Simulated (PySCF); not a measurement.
C$_{2}$H$_{10}$N$_{2}$OSi$_{3}$

```yaml
atoms:
  - { symbol: C, position_ang: [-1.8392, 1.4955, -0.0436] }
  - { symbol: O, position_ang: [-0.8314, 0.5562, 0.1701] }
  - { symbol: Si, position_ang: [-0.9439, -1.0032, 0.6089] }
  - { symbol: N, position_ang: [-1.8760, -1.8723, -0.5642] }
  - { symbol: Si, position_ang: [1.3323, -1.3329, 0.7319] }
  - { symbol: Si, position_ang: [2.6340, 0.4781, 0.0740] }
  - { symbol: C, position_ang: [1.7724, 2.0806, 0.5002] }
  - { symbol: N, position_ang: [1.2291, 3.0549, 0.7646] }
  - { symbol: H, position_ang: [-1.3612, 2.4567, -0.2342] }
  - { symbol: H, position_ang: [-2.4794, 1.5803, 0.8365] }
  - { symbol: H, position_ang: [-2.4561, 1.2111, -0.8988] }
  - { symbol: H, position_ang: [-1.7523, -1.1994, 1.8199] }
  - { symbol: H, position_ang: [-2.0570, -2.8523, -0.4228] }
  - { symbol: H, position_ang: [-1.7107, -1.6976, -1.5434] }
  - { symbol: H, position_ang: [1.7721, -2.4835, -0.0897] }
  - { symbol: H, position_ang: [1.7527, -1.7463, 2.0846] }
  - { symbol: H, position_ang: [3.9465, 0.6571, 0.7148] }
  - { symbol: H, position_ang: [2.8594, 0.6233, -1.3738] }
```

Geometry: GFN2-xTB.

The calculation used PBE0/pcSseg-1, SCF density, gas phase, non-relativistic (PySCF 2.14.0).

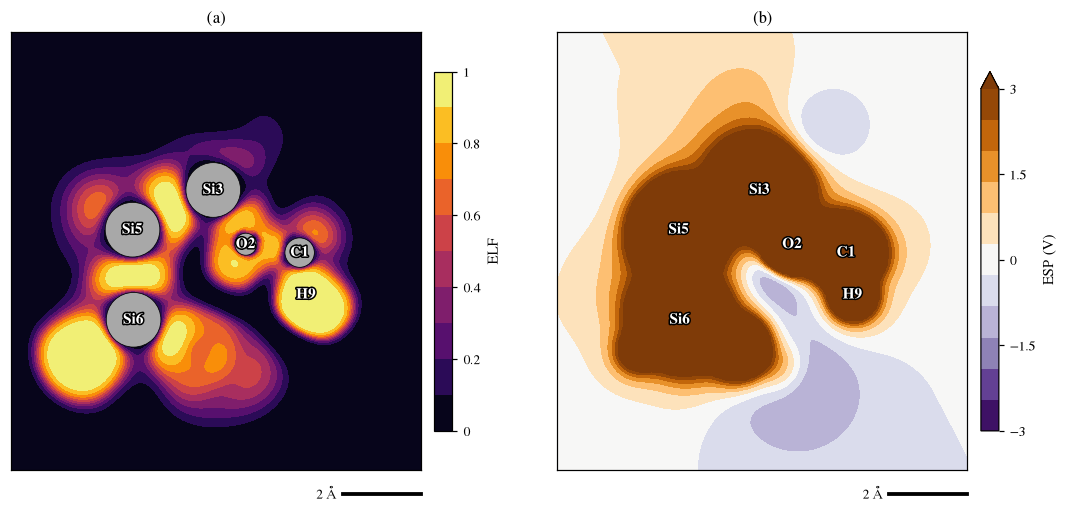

Figure 1. (a) electron localisation function; (b) molecular electrostatic potential on the plane of atoms O2, C1 and H9. Grey discs cover the atomic cores in the ELF map.

Q: Describe what can be read from this map.

A:
- The plane passes through C, O, Si and H nuclei.
- C–O (1.39 Å): the ELF peaks at about 0.90 between the atoms, as expected for a polar covalent bond.
- Si–O (1.62 Å): the ELF peaks at about 0.85 between the atoms, as expected for a short, strongly polar bond.
- Si–Si (2.30 Å): the ELF peaks at about 1 between the atoms; a shared electron pair.
- In this plane, outside the dense part of the molecule, the potential is most negative (−1.4 V) near N8, which lies off the plane.

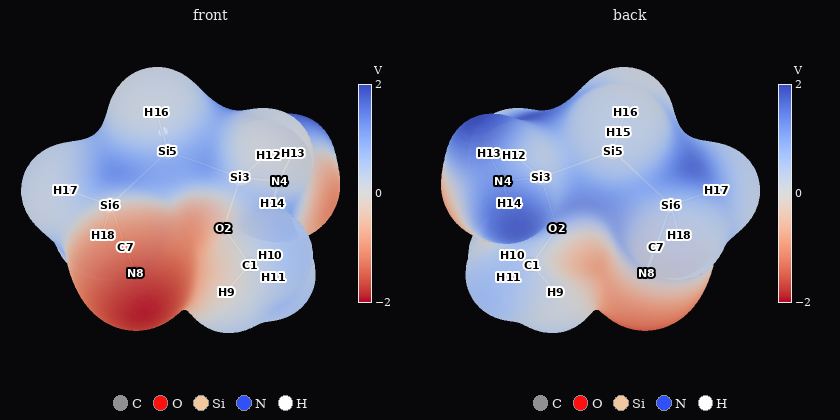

Figure 2. The molecular electrostatic potential painted on the density surface at 0.002 e/bohr³, seen from the front and from behind; red is negative and blue positive.

Q: Which sites attract a positive test charge, and which a negative one?

A: A positive charge is drawn to the negative regions and a negative charge to the positive ones. The most negative region (about −1.9 V) lies over N8, the most positive (about +1.9 V) over Si3, H13 and H14. N8 is a likely acceptor of a hydrogen bond.

Q: What dipole moment does the calculation give?

A: Its dipole moment is 4.49 D.

Time and hardware: the PBE0/pcSseg-1 NMR shielding run behind this (18 atoms in its input) took 2 min of wall time on one thread of Intel Xeon at 2.5 GHz, with a peak memory of 0.95 GiB. The host was shared, so the time is rough.
